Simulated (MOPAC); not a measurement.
# A workflow on C2H6N2Si (SMILES C1=N[SiH2]NC1)

We compute a structure relaxation (singlet C2H6N2Si, PM6), then the energy (triplet C, PM6), then a single-point energy (doublet H, PM6), then a single-point energy (quartet N, PM6), then the energy (triplet Si, PM6) of C2H6N2Si and its partners. 

Program for the calculation: MOPAC 23.2.5.

7 further runs of the same task are left out: 3 that didn't finish, 4 set aside as unsound or not needed.

## 1. The molecule

C2H6N2Si: 11 atoms, total charge 0, spin state singlet. As SMILES, `C1=N[SiH2]NC1`. The coordinates come from a GFN2-xTB relaxation. This is one conformer, not always the lowest. The run starts from this shape.

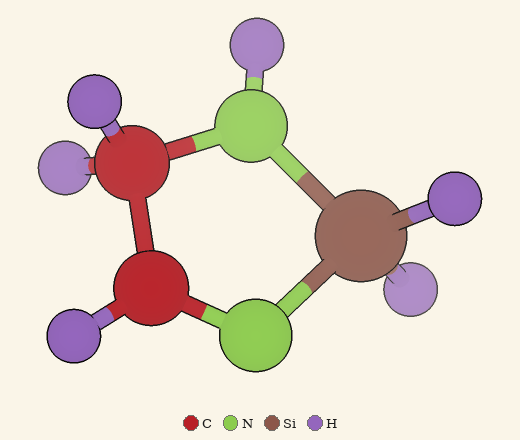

Viewed from a chosen angle; carbon red, nitrogen green, silicon brown, hydrogen purple.

## 2. A structure relaxation at PM6 (run 1)

File run.mop:

```
PM6 GNORM=0.1 CYCLES=200 DISP AUX(PRECISION=6) THREADS=1
C2H6N2Si optimise

C      0.375680 1     1.289250 1     0.131490 1
N      0.918520 1     0.636210 1     1.056900 1
Si     0.477200 1    -1.058660 1     0.949450 1
N     -0.477740 1    -0.790420 1    -0.458310 1
C     -0.508310 1     0.589060 1    -0.860120 1
H      0.534560 1     2.358070 1     0.032070 1
H      1.653970 1    -1.886420 1     0.699900 1
H     -0.283090 1    -1.468040 1     2.128010 1
H     -1.051870 1    -1.426660 1    -0.978510 1
H     -1.519130 1     1.019820 1    -0.823210 1
H     -0.119790 1     0.737780 1    -1.877690 1
```

Started as:

```sh
$ mopac run.mop
```

run.out:

```text
MOPAC v23.2.5
PM6 CALCULATION RESULTS
[...]
 *  GNORM      - EXIT WHEN GRADIENT NORM DROPS BELOW 0.100
[...]
           Empirical Formula: C2 H6 N2 Si  =    11 atoms
      MOLECULAR POINT GROUP   :   Cs
[...]
 CYCLE:     1 TIME:   0.004 TIME LEFT:  2.00D  GRAD.:   123.108 HEAT:  16.95061
[...]
 CYCLE:    33 TIME:   0.000 TIME LEFT:  2.00D  GRAD.:     0.099 HEAT:  10.88959
[...]
     SCF FIELD WAS ACHIEVED
[...]
                              SUM =         10.88959 KCAL/MOL = FINAL HEAT OF FORMATION
          TOTAL ENERGY            =       -758.59981 EV
          ELECTRONIC ENERGY       =      -2744.72769 EV
          CORE-CORE REPULSION     =       1986.12787 EV
          COSMO AREA              =        122.19 SQUARE ANGSTROMS
          COSMO VOLUME            =        114.03 CUBIC ANGSTROMS
          GRADIENT NORM           =          0.09853          =       0.02971 PER ATOM
          IONIZATION POTENTIAL    =          9.473832 EV
          HOMO LUMO ENERGIES (EV) =         -9.474  0.187
          NO. OF FILLED LEVELS    =         14
          MOLECULAR WEIGHT        =         86.1683         POINT GROUP:  Cs
[...]
              NET ATOMIC CHARGES AND DIPOLE CONTRIBUTIONS
  ATOM NO.   TYPE          CHARGE      No. of ELECS.   s-Pop       p-Pop       d-Pop
    1          C           0.122342        3.8777     1.13149     2.74617
    2          N          -0.452601        5.4526     1.69325     3.75935
    3         Si           0.374528        3.6255     1.12432     1.55026     0.95089
    4          N          -0.553077        5.5531     1.50366     4.04942
    5          C          -0.217256        4.2173     1.10827     3.10899
    6          H           0.151792        0.8482     0.84821
    7          H           0.011183        0.9888     0.98882
    8          H           0.011254        0.9887     0.98875
    9          H           0.254890        0.7451     0.74511
   10          H           0.148533        0.8515     0.85147
   11          H           0.148413        0.8516     0.85159
 DIPOLE           X         Y         Z       TOTAL
 POINT-CHG.    -1.121     0.068    -1.530     1.898
 HYBRID        -0.953     0.143    -1.341     1.651
 SUM           -2.074     0.211    -2.870     3.547
[...]
 * JOB ENDED NORMALLY *
[...]
```

Run time: 0.12 s. Hardware: 1 thread of Intel Xeon Platinum 8375C at 2.90GHz (Ice Lake), shared host.

The path in brief:

| step | energy from the first frame kept (eV) | largest force (eV/Å) |
| --- | --- | --- |
| 0 | 0.0000 | 2.9700 |
| 2 | -0.1325 | 2.6348 |
| 4 | -0.2064 | 1.3119 |
| 6 | -0.2515 | 0.6730 |
| 8 | -0.2594 | 0.1900 |
| 10 | -0.2615 | 0.0560 |
| 12 | -0.2622 | 0.0556 |
| 14 | -0.2625 | 0.0288 |
| 16 | -0.2626 | 0.0153 |
| 18 | -0.2627 | 0.0132 |
| 20 | -0.2628 | 0.0097 |
| 22 | -0.2628 | 0.0086 |
| 24 | -0.2628 | 0.0036 |
| 26 | -0.2628 | 0.0028 |
| 28 | -0.2628 | 0.0031 |
| 30 | -0.2628 | 0.0035 |
| 32 | -0.2628 | 0.0020 |

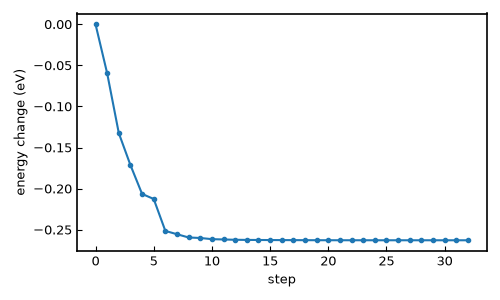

Energy along the run.

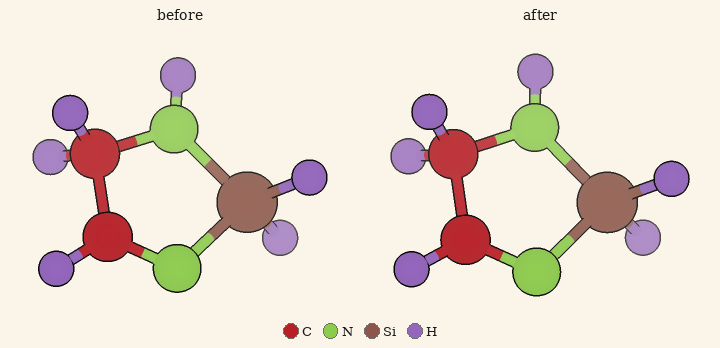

Before and after, at one scale.

After the run. Bond lengths: C1–N2 1.286 Å, N2–Si3 1.808 Å, Si3–N4 1.743 Å, C1–C5 1.547 Å, N4–C5 1.494 Å, C1–H6 1.095 Å, Si3–H7 1.457 Å, Si3–H8 1.457 Å, N4–H9 1.007 Å, C5–H10 1.111 Å, C5–H11 1.111 Å. Some angles: C1–N2–Si3 109.3°, N2–C1–C5 119.4°, N2–Si3–N4 94.7°, Si3–N4–C5 110.6°, C1–C5–N4 106.1°, N2–C1–H6 124.2°, C5–C1–H6 116.4°, N2–Si3–H7 111.3°, N2–Si3–H8 111.2°, N4–Si3–H7 114.7°.

## 3. The C atom: the energy at PM6 (run 2)

File job.mop:

```
DISP TRIPLET 1SCF UHF PM6 AUX(PRECISION=9) THREADS=1
C

C      0.000000 1     0.000000 1     0.000000 1
```

Run the same way, it converges to -4.23358 Eh (log not shown).

## 4. The H atom: the energy at PM6 (run 3)

File calc.mop:

```
PM6 DISP UHF DOUBLET 1SCF AUX(PRECISION=6) T=10M THREADS=1
H charge 0

H 0.000000 1 0.000000 1 0.000000 1
```

Run the same way, it converges to -0.41332 Eh (log not shown).

## 5. The N atom: the energy at PM6 (run 4)

File run.mop:

```
PM6 UHF DISP QUARTET 1SCF AUX(PRECISION=6) THREADS=1
PM6 energy

N 0.000000 1 0.000000 1 0.000000 1
```

Run the same way, it converges to -6.42935 Eh (log not shown).

## 6. The Si atom: the energy at PM6 (run 5)

File run.mop:

```
PM6 UHF DISP TRIPLET 1SCF THREADS=1 AUX(PRECISION=6)
Si, PM6

Si     0.000000 +1     0.000000 +1     0.000000 +1
```

Started as:

```sh
$ mopac run.mop
```

run.out:

```text
MOPAC v23.2.5
PM6 CALCULATION RESULTS
[...]
           Empirical Formula: Si  =     1 atoms
      MOLECULAR POINT GROUP   :   R3
[...]
     SCF FIELD WAS ACHIEVED
[...]
                              SUM =        108.37780 KCAL/MOL = FINAL HEAT OF FORMATION
          TOTAL ENERGY            =        -68.42880 EV
          ELECTRONIC ENERGY       =        -68.42880 EV
          CORE-CORE REPULSION     =          0.00000 EV
          COSMO AREA              =         76.05 SQUARE ANGSTROMS
          COSMO VOLUME            =         62.36 CUBIC ANGSTROMS
          IONIZATION POTENTIAL    =          7.172827 EV
          ALPHA SOMO LUMO (EV)    =         -7.173 -2.609
          BETA  SOMO LUMO (EV)    =        -11.982 -2.195
          NO. OF ALPHA ELECTRONS  =          3
          NO. OF BETA  ELECTRONS  =          1
          MOLECULAR WEIGHT        =         28.0855         POINT GROUP:  R3
[...]
                             CARTESIAN COORDINATES
   1   Si        0.000000000     0.000000000     0.000000000
           Empirical Formula: Si  =     1 atoms
      MOLECULAR POINT GROUP   :   R3
          ALPHA EIGENVALUES
 -14.83272  -7.17283  -7.17283  -2.60925   2.20739   2.20935   2.20935   2.21695
   2.21695
[...]
              NET ATOMIC CHARGES AND DIPOLE CONTRIBUTIONS
  ATOM NO.   TYPE          CHARGE      No. of ELECS.   s-Pop       p-Pop       d-Pop
    1         Si           0.000000        4.0000     1.99996     2.00000     0.00004
 DIPOLE           X         Y         Z       TOTAL
 POINT-CHG.     0.000     0.000     0.000     0.000
 HYBRID         0.000     0.000     0.000     0.000
 SUM            0.000     0.000     0.000     0.000
[...]
                    (S**2)  =    2.000060
[...]
 * JOB ENDED NORMALLY *
[...]
```

Wall time 0.04 s (1 thread of Intel Xeon Platinum 8375C at 2.90GHz (Ice Lake), shared host).

## 7. Results

| quantity | value |
| --- | --- |
| run 1, PM6: total energy at the end | -27.87803 Eh |
| run 1, PM6: dipole moment | 3.55 D |
| run 1, PM6: HOMO energy | -9.47 eV |
| run 1, PM6: LUMO energy | 0.19 eV |
| run 1, PM6: HOMO–LUMO gap | 9.66 eV |
| run 1, PM6: heat of formation | 10.9 kcal/mol |
| C atom: total energy | -4.23358 Eh |
| C atom: dipole moment | 0.00 D |
| C atom: HOMO energy (over α and β) | -8.76 eV |
| C atom: LUMO energy (over α and β) | 0.08 eV |
| C atom: heat of formation | 170.9 kcal/mol |
| C atom: ⟨S²⟩ | 2.000 |
| H atom: total energy | -0.41332 Eh |
| H atom: HOMO energy (over α and β) | -11.25 eV |
| H atom: heat of formation | 52.1 kcal/mol |
| H atom: ⟨S²⟩ | 0.750 |
| N atom: total energy | -6.42935 Eh |
| N atom: dipole moment | 0.00 D |
| N atom: HOMO energy (over α and β) | -14.33 eV |
| N atom: heat of formation | 113.0 kcal/mol |
| N atom: ⟨S²⟩ | 3.750 |
| Si atom: total energy | -2.51471 Eh |
| Si atom: dipole moment | 0.00 D |
| Si atom: HOMO energy (over α and β) | -7.17 eV |
| Si atom: LUMO energy (over α and β) | -2.61 eV |
| Si atom: heat of formation | 108.4 kcal/mol |

The optimisation (run 1, PM6) took 32 steps and changed the energy by -0.263 eV.
